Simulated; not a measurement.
**The Ga2S2 monolayer between two gates**

Wanted: Fermi level and gate voltage of the Ga2S2 monolayer as it is charged.

Main program and level: unnamed code; plane-wave DFT, PBE-D3(BJ), built-in PAW.

### Step 1. The starting structure

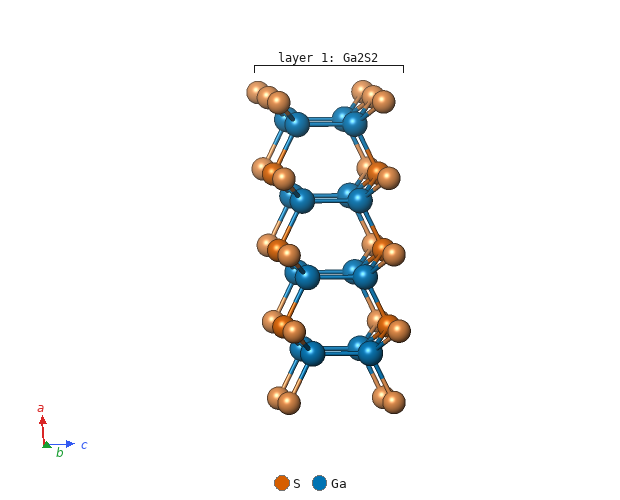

Start, viewed from the side, with the c axis across the page; sulfur orange, gallium blue. 3×1×1 cells are drawn. Some periodic images of atoms are drawn too.

The cell holds 4 atoms: 2 S and 2 Ga. Its edges and angles: a = 3.588 Å, b = 3.588 Å, c = 39.839 Å, α = 90.0°, β = 90.0°, γ = 120.0°. Vacuum lies along c.

### Step 2. Relaxation

The starting cell is a guess, so the in-plane lattice and the atoms are relaxed first, with the slab cut off from its images along the normal.

Input file input.yaml:

```yaml
crystal:
  lattice:
    - [3.588, 0.0, 0.0]
    - [-1.794, 3.1072991488, 0.0]
    - [0.0, 0.0, 39.83875161]
  atoms:
    - { symbol: S, position: [0.3333333333, 0.6666666667, 0.4442910303] }
    - { symbol: Ga, position: [0.0, 0.0, 0.4693765504] }
    - { symbol: Ga, position: [0.0, 0.0, 0.5306234496] }
    - { symbol: S, position: [0.3333333333, 0.6666666667, 0.5557089697] }
  periodic: [true, true, false]
kpoints:
  mp_grid: { grid: [12, 12, 1] }
hamiltonian:
  xc: pbe
  dispersion: d3bj
scf:
  occupations: { method: fermi_dirac, width: 0.05 }
  convergence: { dr2_threshold: 1.0e-09 }
relax:
  f_tol: 0.004
  max_steps: 90
  cell: {}
output:
  write_potential: true
  write_density: true
  volumetric_format: npy
```

Launch:

```bash
$ dft run input.yaml --threads 4 --pin off --max-ram 16384MiB --backend cpu --events-out ev --progress --plain --runs-dir out
```

Numbers of over 12 decimals in the logs are rounded to 6 here.

Log:

```text
Warning: relax.cell: scf.convergence.dr2_threshold = 1e-9 eV is looser than the 1.91867183581e-10 eV advised for a relaxation that steers and ends on the stress (1e-10 eV for each atom of the cell: 4, times the square of relax.cell.stress_2d_tol = 0.05 N/m over 14.4 Å (the atoms' height at the walk's start and 5 Å past either face), 3.463e-2 GPa, over a crystal's default 0.05). What an SCF threshold leaves in a stress goes as its square root, and in the free energy as the threshold itself, and one threshold admits the most on a small cell: [figures from the program's tests cut] Set scf.convergence.dr2_threshold to 1.91867183581e-10 eV or tighter. [rest of the remark cut]
Engine: dft, x86_64-unknown-linux-gnu
Pseudopotentials: kind: paw
Pseudopotential: S, paw, valence charge 6, recommended cutoff 420 eV (normal), S.paw
Pseudopotential: Ga, paw, valence charge 13, recommended cutoff 420 eV (normal), Ga.paw
Functional definition: PBE
  parameter kappa = 0.804
  parameter beta = 0.066725
  exchange = pbe_x(kappa = kappa, mu = beta*pi^2/3)
  correlation = pbe_c(beta = beta)
Crystal: 4 atoms, lattice volume = 444.162 Å³
Basis set: ecut = 420 eV, 8527 PW (Γ), exchange–correlation on 48×48×540 points (8 copies of the dense FFT grid, shifted against one another)
Bands: 23, of which v1, the nominal top of the filled ones, is band 19 counted from 1 (18 counted from 0)
Symmetry: 12 space group operations
Space group: P-6m2 (ITA 187), of the structure as read, at distance tolerance 7.6e-5 Å
k-points: 19 of 144 (time reversal used)
Non-local potential: S, projectors of the file, l = 0: 2, l = 1: 2, l = 2: 2
Non-local potential: Ga, projectors of the file, l = 0: 2, l = 1: 2, l = 2: 3, l = 3: 1
PAW form: soft (Blöchl's): semilocal exchange-correlation on the pseudo side does not see the compensation charge
PAW one-centre angular grid: S, 110 points (default); XC on 64 Gauss nodes
PAW one-centre angular grid: Ga, 590 points (default); XC on 64 Gauss nodes
Initial density: superposition of atomic densities (neutral atoms: chi_scale 0, normalization atom), corrected by the library's trained network
Initial wavefunctions: pseudopotential atomic-orbital guess
Functional: x = pbe(κ = 0.804, μ = 0.219515), c = pbe(β = 0.066725)
SCF iter   1: F=—  HF=-9373.543439 eV  |F-HF|=—  |Δ(HF+E_count)|=         —  Δρ=8.86e-4  dr2=5.69e-3  ethr=1.77e-3  ⟨swp⟩=10.9  Hψ=3054  notcnv=0
preconditioner: auto → Resta (q_TF=auto, 1.811 Å⁻¹)  ε∞=1.6  [insulator: Δε(μ)=2.273 eV  Ē_g=14.325 eV  σ=0.050 eV  W_gap=1.00  n_scr=22 (ndim 8)  ℏωp=10.9 eV  f_vac=0.790  D(μ)=0.00/eV (n_scr^D=0)  ε∞_Penn≈1.6  vacuum switching on, ρ_ref=1.5e-2 e/Å³]
SCF iter   2: F=—  HF=-9373.543916 eV  |F-HF|=—  |Δ(HF+E_count)|=   4.77e-4  Δρ=3.53e-4  dr2=1.60e-3  ethr=1.50e-5  ⟨swp⟩=3.2  Hψ=1289  notcnv=0
SCF iter   3: F=—  HF=-9373.543972 eV  |F-HF|=—  |Δ(HF+E_count)|=   5.62e-5  Δρ=2.02e-4  dr2=1.50e-4  ethr=4.22e-6  ⟨swp⟩=3.6  Hψ=903  notcnv=0
SCF iter   4: F=—  HF=-9373.544443 eV  |F-HF|=—  |Δ(HF+E_count)|=   4.71e-4  Δρ=7.06e-5  dr2=1.57e-5  ethr=3.94e-7  ⟨swp⟩=3.5  Hψ=964  notcnv=0
SCF iter   5: F=—  HF=-9373.544602 eV  |F-HF|=—  |Δ(HF+E_count)|=   1.59e-4  Δρ=1.75e-5  dr2=1.06e-6  ethr=4.13e-8  ⟨swp⟩=3.2  Hψ=927  notcnv=0
SCF iter   6: F=—  HF=-9373.544615 eV  |F-HF|=—  |Δ(HF+E_count)|=   1.28e-5  Δρ=5.27e-6  dr2=1.29e-7  ethr=2.78e-9  ⟨swp⟩=2.8  Hψ=1044  notcnv=0
SCF iter   7: F=—  HF=-9373.544615 eV  |F-HF|=—  |Δ(HF+E_count)|=   7.53e-8  Δρ=1.60e-6  dr2=9.00e-9  ethr=3.39e-10  ⟨swp⟩=2.6  Hψ=924  notcnv=0
SCF iter   8: F=—  HF=-9373.544615 eV  |F-HF|=—  |Δ(HF+E_count)|=   1.19e-7  Δρ=4.61e-7  dr2=1.15e-9  ethr=2.63e-12  ⟨swp⟩=12.1  Hψ=3903  notcnv=0
SCF iter   9: F=-9373.544615 eV  HF=-9373.544615 eV  |F-HF|=3.53e-10  |Δ(HF+E_count)|=   5.00e-9  Δρ=7.59e-8  dr2=2.23e-11  ethr=2.63e-12  ⟨swp⟩=9.3  Hψ=2987  notcnv=0
SCF 1 converged in 9 iterations: F = -9373.544615 eV  dr2 = 2.23e-11
  greatest PAW one-centre occupation: 0.994 electrons in one spin orbital (limit 2), on the Ga atom at site 2 (counted from 0), in its partial waves of l = 2
relax step   1: F+E_penalty+E_count = -9373.54461517 eV  Δ(F+E_penalty+E_count) = +0.000e0 eV  max|allowed force component| = 8.357e-1 eV/Å  Δτ_max = 0.0000 Å  P = +2.402 N/m  Ω = 444.162 Å³  fix = [c, alpha, beta]  reactions: c +0.000 N/m  (9 SCF iters, accepted)
Crystal: 4 atoms, lattice volume = 439.226 Å³
Basis set: ecut = 420 eV, 8467 PW (Γ), exchange–correlation on 48×48×540 points (8 copies of the dense FFT grid, shifted against one another)
Initial density: handed on by an earlier stage of this run
Initial wavefunctions: those handed on with the density
iter 1 solved again at ethr=1.12e-4 eV; its pass at ethr=3.10e-3 eV (dr2=4.26e-2 eV) is discarded
SCF iter   1: F=—  HF=-9373.629956 eV  |F-HF|=—  |Δ(HF+E_count)|=         —  Δρ=2.27e-3  dr2=3.89e-2  ethr=1.12e-4  ⟨swp⟩=2.3  Hψ=3247  notcnv=0
preconditioner: auto → Resta (q_TF=auto, 1.814 Å⁻¹)  ε∞=1.6  [insulator: Δε(μ)=2.587 eV  Ē_g=14.154 eV  σ=0.050 eV  W_gap=1.00  n_scr=22 (ndim 8)  ℏωp=10.9 eV  f_vac=0.786  D(μ)=0.00/eV (n_scr^D=0)  ε∞_Penn≈1.6  vacuum switching on, ρ_ref=1.5e-2 e/Å³]
SCF iter   2: F=—  HF=-9373.623348 eV  |F-HF|=—  |Δ(HF+E_count)|=   6.61e-3  Δρ=1.13e-3  dr2=1.18e-2  ethr=1.02e-4  ⟨swp⟩=4.2  Hψ=976  notcnv=0
SCF iter   3: F=—  HF=-9373.621247 eV  |F-HF|=—  |Δ(HF+E_count)|=   2.10e-3  Δρ=6.73e-4  dr2=2.01e-3  ethr=3.11e-5  ⟨swp⟩=3.3  Hψ=824  notcnv=0
SCF iter   4: F=—  HF=-9373.620935 eV  |F-HF|=—  |Δ(HF+E_count)|=   3.12e-4  Δρ=2.60e-4  dr2=2.50e-4  ethr=5.30e-6  ⟨swp⟩=2.3  Hψ=790  notcnv=0
SCF iter   5: F=—  HF=-9373.620912 eV  |F-HF|=—  |Δ(HF+E_count)|=   2.32e-5  Δρ=5.23e-5  dr2=7.89e-6  ethr=6.57e-7  ⟨swp⟩=2.9  Hψ=927  notcnv=0
SCF iter   6: F=—  HF=-9373.620925 eV  |F-HF|=—  |Δ(HF+E_count)|=   1.29e-5  Δρ=1.06e-5  dr2=3.79e-7  ethr=2.08e-8  ⟨swp⟩=2.9  Hψ=1050  notcnv=0
SCF iter   7: F=—  HF=-9373.620937 eV  |F-HF|=—  |Δ(HF+E_count)|=   1.21e-5  Δρ=2.12e-6  dr2=1.94e-8  ethr=9.97e-10  ⟨swp⟩=2.3  Hψ=869  notcnv=0
SCF iter   8: F=—  HF=-9373.620937 eV  |F-HF|=—  |Δ(HF+E_count)|=   1.19e-9  Δρ=4.61e-7  dr2=1.07e-9  ethr=5.10e-11  ⟨swp⟩=3.1  Hψ=1106  notcnv=0
SCF iter   9: F=-9373.620937 eV  HF=-9373.620937 eV  |F-HF|=8.55e-11  |Δ(HF+E_count)|=  8.95e-10  Δρ=1.33e-7  dr2=7.08e-11  ethr=2.63e-12  ⟨swp⟩=10.0  Hψ=3269  notcnv=0
SCF 2 converged in 9 iterations: F = -9373.620937 eV  dr2 = 7.08e-11
  greatest PAW one-centre occupation: 0.995 electrons in one spin orbital (limit 2), on the Ga atom at site 1 (counted from 0), in its partial waves of l = 2
relax step   2: F+E_penalty+E_count = -9373.62093688 eV  Δ(F+E_penalty+E_count) = -7.632e-2 eV  max|allowed force component| = 1.184e-1 eV/Å  Δτ_max = 0.1027 Å  P = +0.918 N/m  Ω = 439.226 Å³  energy of the carried Pulay correction = +2.003e-4 eV  fix = [c, alpha, beta]  reactions: c +0.000 N/m  (9 SCF iters, accepted)
Crystal: 4 atoms, lattice volume = 442.866 Å³
iter 1 solved again at ethr=8.28e-7 eV; its pass at ethr=3.10e-3 eV (dr2=3.14e-4 eV) is discarded
SCF iter   1: F=—  HF=-9373.624392 eV  |F-HF|=—  |Δ(HF+E_count)|=         —  Δρ=2.10e-4  dr2=2.61e-4  ethr=8.28e-7  ⟨swp⟩=3.9  Hψ=3623  notcnv=0
preconditioner: auto → Resta (q_TF=auto, 1.812 Å⁻¹)  ε∞=1.6  [insulator: Δε(μ)=2.561 eV  Ē_g=14.128 eV  σ=0.050 eV  W_gap=1.00  n_scr=22 (ndim 8)  ℏωp=10.9 eV  f_vac=0.787  D(μ)=0.00/eV (n_scr^D=0)  ε∞_Penn≈1.6  vacuum switching on, ρ_ref=1.4e-2 e/Å³]
SCF iter   2: F=—  HF=-9373.624329 eV  |F-HF|=—  |Δ(HF+E_count)|=   6.30e-5  Δρ=9.16e-5  dr2=3.34e-5  ethr=6.87e-7  ⟨swp⟩=2.1  Hψ=582  notcnv=0
SCF iter   3: F=—  HF=-9373.624350 eV  |F-HF|=—  |Δ(HF+E_count)|=   2.07e-5  Δρ=3.45e-5  dr2=1.73e-5  ethr=8.79e-8  ⟨swp⟩=2.9  Hψ=899  notcnv=0
SCF iter   4: F=—  HF=-9373.624349 eV  |F-HF|=—  |Δ(HF+E_count)|=   1.17e-6  Δρ=1.68e-5  dr2=1.92e-6  ethr=4.56e-8  ⟨swp⟩=2.5  Hψ=589  notcnv=0
SCF iter   5: F=—  HF=-9373.624362 eV  |F-HF|=—  |Δ(HF+E_count)|=   1.35e-5  Δρ=4.42e-6  dr2=6.72e-8  ethr=5.05e-9  ⟨swp⟩=3.2  Hψ=909  notcnv=0
SCF iter   6: F=—  HF=-9373.624362 eV  |F-HF|=—  |Δ(HF+E_count)|=   6.97e-8  Δρ=1.44e-6  dr2=6.56e-9  ethr=1.77e-10  ⟨swp⟩=3.4  Hψ=996  notcnv=0
SCF iter   7: F=-9373.624362 eV  HF=-9373.624362 eV  |F-HF|=5.75e-10  |Δ(HF+E_count)|=   5.48e-9  Δρ=3.65e-7  dr2=4.70e-10  ethr=2.63e-12  ⟨swp⟩=10.6  Hψ=3702  notcnv=0
SCF 3 converged in 7 iterations: F = -9373.624362 eV  dr2 = 4.70e-10
  greatest PAW one-centre occupation: 0.995 electrons in one spin orbital (limit 2), on the Ga atom at site 2 (counted from 0), in its partial waves of l = 2
relax step   3: F+E_penalty+E_count = -9373.62436226 eV  Δ(F+E_penalty+E_count) = -3.425e-3 eV  max|allowed force component| = 2.174e-2 eV/Å  Δτ_max = 0.0024 Å  P = +0.301 N/m  Ω = 442.866 Å³  energy of the carried Pulay correction = +5.238e-5 eV  fix = [c, alpha, beta]  reactions: c +0.000 N/m  (7 SCF iters, accepted)
[...]
relax step   4: F+E_penalty+E_count = -9373.62469999 eV  Δ(F+E_penalty+E_count) = -3.377e-4 eV  max|allowed force component| = 2.148e-2 eV/Å  Δτ_max = 0.0014 Å  P = -0.011 N/m  Ω = 445.120 Å³  energy of the carried Pulay correction = -3.862e-5 eV  fix = [c, alpha, beta]  reactions: c -0.000 N/m  (7 SCF iters, accepted)
[...]
relax step   5: F+E_penalty+E_count = -9373.62473820 eV  Δ(F+E_penalty+E_count) = -3.821e-5 eV  max|allowed force component| = 1.552e-3 eV/Å  Δτ_max = 0.0014 Å  P = +0.001 N/m  Ω = 444.979 Å³  energy of the carried Pulay correction = -3.296e-5 eV  fix = [c, alpha, beta]  reactions: c +0.000 N/m  (6 SCF iters, accepted)
Basis set: ecut = 420 eV, 8557 PW (Γ), exchange–correlation on 50×50×540 points (8 copies of the dense FFT grid, shifted against one another)
Initial wavefunctions: pseudopotential atomic-orbital guess (no wavefunctions were taken with the density)
iter 1 solved again at ethr=1.67e-7 eV; its pass at ethr=3.10e-3 eV (dr2=6.36e-5 eV) is discarded
SCF iter   1: F=—  HF=-9373.623374 eV  |F-HF|=—  |Δ(HF+E_count)|=         —  Δρ=4.63e-5  dr2=2.01e-7  ethr=1.67e-7  ⟨swp⟩=5.7  Hψ=5121  notcnv=0
preconditioner: auto → Resta (q_TF=auto, 1.811 Å⁻¹)  ε∞=1.6  [insulator: Δε(μ)=2.542 eV  Ē_g=14.117 eV  σ=0.050 eV  W_gap=1.00  n_scr=22 (ndim 8)  ℏωp=10.9 eV  f_vac=0.787  D(μ)=0.00/eV (n_scr^D=0)  ε∞_Penn≈1.6  vacuum switching on, ρ_ref=1.4e-2 e/Å³]
SCF iter   2: F=—  HF=-9373.624256 eV  |F-HF|=—  |Δ(HF+E_count)|=   8.81e-4  Δρ=2.32e-5  dr2=5.06e-8  ethr=5.29e-10  ⟨swp⟩=3.8  Hψ=1219  notcnv=0
SCF iter   3: F=—  HF=-9373.624758 eV  |F-HF|=—  |Δ(HF+E_count)|=   5.02e-4  Δρ=2.31e-6  dr2=2.26e-8  ethr=1.33e-10  ⟨swp⟩=3.0  Hψ=890  notcnv=0
SCF iter   4: F=-9373.624766 eV  HF=-9373.624765 eV  |F-HF|=5.02e-7  |Δ(HF+E_count)|=   7.33e-6  Δρ=4.33e-7  dr2=7.47e-10  ethr=2.63e-12  ⟨swp⟩=14.4  Hψ=4805  notcnv=0
SCF 6 converged in 4 iterations: F = -9373.624766 eV  dr2 = 7.47e-10
relax step   6: F+E_penalty+E_count = -9373.62476556 eV  Δ(F+E_penalty+E_count) = -2.736e-5 eV  max|allowed force component| = 1.553e-3 eV/Å  Δτ_max = 0.0000 Å  P = +0.000 N/m  Ω = 444.979 Å³  fix = [c, alpha, beta]  reactions: c +0.000 N/m  stress off target by 1.66e-4 N/m on what of the cell is left free  SCF on the basis re-selected at this cell (its energy is not comparable with the rows above)  (4 SCF iters)
basis re-selected at this cell: Δ(F+E_penalty+E_count) = -2.736e-5 eV, ΔP = -0.001 N/m vs the last step (what re-selecting the basis moved, of the pressure what is left beyond the Pulay correction that the steps carried, after the strain that the cell walked since its last selection, with what the two solves' SCF thresholds leave and, on support functions, any second-order correction that the steps lacked; it is no measure of the basis error at this ecutwfc). The dense FFT grid was sized anew with the basis: this SCF ran on 25×25×270 points, the steps before it on 24×24×270, so part of this shift can come from that change (see relax.cell in the input reference). [rest of the remark cut]
WARN: The output density's exchange-correlation potential varies sharply where the density is thin. Do not read a vacuum level from v_tot or v_xc, or from such a field of the output density. On a cell that repeats whose density bears no net charge and no dipole along the vacuum's axis use v_es (v_loc + v_h of the components); under efield.dipole_correction with no amplitude use v_es + v_field, which holds any externa [...]
SCF converged after 4 iterations
Free energy (F): -9373.624766 eV
Harris-Foulkes:  -9373.624765 eV  (|F-HF|=5.02e-7)
Internal energy: -9373.624766 eV  (E = F + TS)
E sigma→0 (E₀):  -9373.624766 eV
Fermi energy:    -4.965057 eV
--- Per-component energies (eV) ---
  E_band       = -608.952996
  E_kinetic    = 443.771568
  E_local      = -97741.914623  (includes V_loc(G=0)·N_el)
  E_nonlocal   = 907.604687
  E_hartree    = 48452.644857
  E_xc         = -331.517807
  E_vxc        = -289.641849  (∫ρ·V_xc dr)
  E_paw        = -5179.312962  (= ΣΔE_a)
  E_vpaw       = -834.066420  (= ΣTr[D̂ρ^β])
  E_aug_tail   = -0.000219  (compensation charges beyond the density's cutoff)
  E_ewald      = 44075.939341
  E_disp       = -0.839607  (pairwise vdW)
  E_smearing   = -0.000000  (= −TS)
  E_closure    = -0.000000  (closes the sum)
  Σ components = -9373.624766   (vs F -9373.624766, Δ=0.00e0)
--- Forces (eV/Å), atoms counted from 1 ---
  atom   1  S      0.00000000     0.00000000    -0.00018569
  atom   2  Ga     0.00000000    -0.00000000     0.00155324
  atom   3  Ga     0.00000000    -0.00000000    -0.00155324
  atom   4  S      0.00000000     0.00000000     0.00018569
  max |Σ_I F_I| component: 5.55e-17 eV/Å
--- 2D stress c σ (N/m, compression-positive) ---
        0.000166       0.000000       0.000000
        0.000000       0.000166       0.000000
        0.000000       0.000000       0.000000
  P = ½ c Tr σ = 0.0002 N/m
--- Band table (eV; the first three rows and the last of 19) ---
  k-point 0: bands = [... 15 lower, -7.0805, -6.9836, -6.9836, -6.3758, -3.6610, -2.5903, -0.8732, -0.8732]
  k-point 1: bands = [... 15 lower, -7.4647, -7.1928, -7.0832, -6.3073, -3.2631, -2.2100, -1.2121, -0.7392]
  k-point 2: bands = [... 15 lower, -8.2795, -7.4736, -7.3345, -6.2712, -2.7160, -2.3532, -0.9703, -0.4841]
  k-point 18: bands = [... 15 lower, -9.9913, -8.4468, -7.8179, -7.6194, -3.5198, -2.3748, -1.2698, -0.4685]
--- Relaxed structure (5 steps of the walk, 5 accepted, 1 SCFs on fresh bases) ---
  F+E_penalty+E_count = -9373.62476556 eV   max|allowed force component| = 1.553e-3 eV/Å   (the final SCF, on the basis selected at the relaxed cell)
  cell:  # Å, volume = 444.9792 Å³
    - [3.591300, 1.83181305803834e-19, 0]
    - [-1.795650, 3.110157, 0]
    - [0, 0, 39.83875161]
  atoms:
    - { symbol: S, position: [0.333333, 0.666667, 0.441821] }
    - { symbol: Ga, position: [0, -3.700743415524894e-17, 0.469246] }
    - { symbol: Ga, position: [0, -3.700743415524894e-17, 0.530754] }
    - { symbol: S, position: [0.333333, 0.666667, 0.558179] }
```

Wall time 22 s (4 threads of Intel Xeon Platinum 8488C (Sapphire Rapids), shared host); peak memory 0.81 GiB.

The steps of the relaxation:

| step | energy less that of the first step (eV) | largest force component (eV/Å) | volume (Å³) |
| --- | --- | --- | --- |
| 1 | 0.0000 | 0.8357 | 444.16 |
| 2 | -0.0763 | 0.1184 | 439.23 |
| 3 | -0.0797 | 0.0217 | 442.87 |
| 4 | -0.0801 | 0.0215 | 445.12 |
| 5 | -0.0801 | 0.0016 | 444.98 |
| 6* | -0.0802 | 0.0016 | 444.98 |

Relaxation steps marked * repeat the geometry before them on a plane-wave basis chosen anew for their cell, so energy and pressure can jump there.

Forces are held to the 12 operations that the run works with; a distortion that breaks them can't arise in this run.

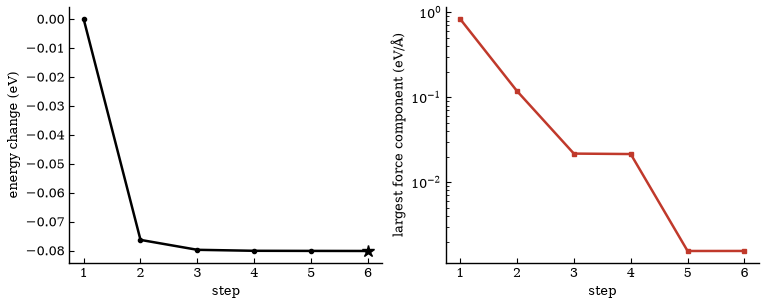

Energy and largest force along the relaxation. Stars mark steps on a basis chosen anew.

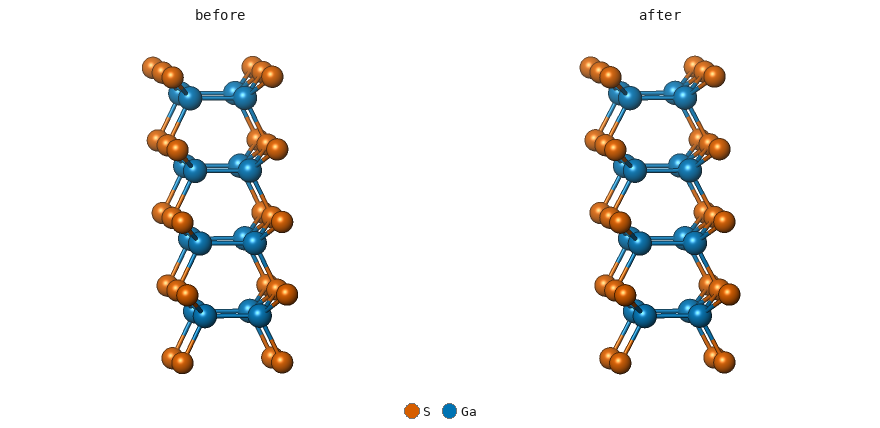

The structure before and after the relaxation, drawn at the same scale.

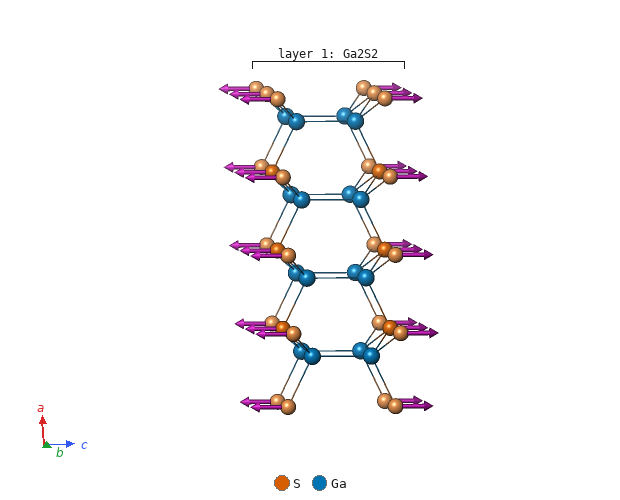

Displacements in the relaxation, exaggerated, measured against the changing cell; the longest in the cell stands for 0.10 Å. 3×1×1 cells are drawn. Some periodic images of atoms are drawn too.

```
cell as run  before  after  change
      a (Å)   3.588  3.591  +0.1 %
      b (Å)   3.588  3.591  +0.1 %
```

The atoms that moved most (Å, along periodic axes as changes of fractional coordinates times the final cell, across vacuum about the mean position):

| atom | dx | dy | dz | length |
| --- | --- | --- | --- | --- |
| S4 | 0.000 | 0.000 | 0.098 | 0.098 |
| S1 | 0.000 | 0.000 | -0.098 | 0.098 |
| Ga2 | 0.000 | 0.000 | -0.005 | 0.005 |
| Ga3 | 0.000 | 0.000 | 0.005 | 0.005 |

Final coordinates:

```xyz
4
Lattice="3.5913 0.0000 0.0000 -1.7956 3.1102 0.0000 0.0000 0.0000 39.8388" Properties=species:S:1:pos:R:3
S     0.0000    2.0734   17.6016
Ga    0.0000    0.0000   18.6942
Ga    0.0000    0.0000   21.1446
S     0.0000    2.0734   22.2372
```

This step gave:

```yaml
gap_on_the_k_mesh: 2.542 eV
```

The lattice constant a goes from 3.588 to 3.591 Å.

(Part 1 of 4 ends here.)

[Logs are printed without paths, hosts, clocks, repeated set-up lines and the standing remarks that a program may print on its own settings, such as how far it seeks lower states.]

[Hosts, paths, dates, database ids (printed as entryN), source tags and the programs' standing remarks are cut or masked in the printed files.]

[Maps of the electrostatic potential energy from the program leave out the sawtooth potential of an applied field or a dipole correction, so their vacuum need not be flat; planar profiles and work functions include it.]
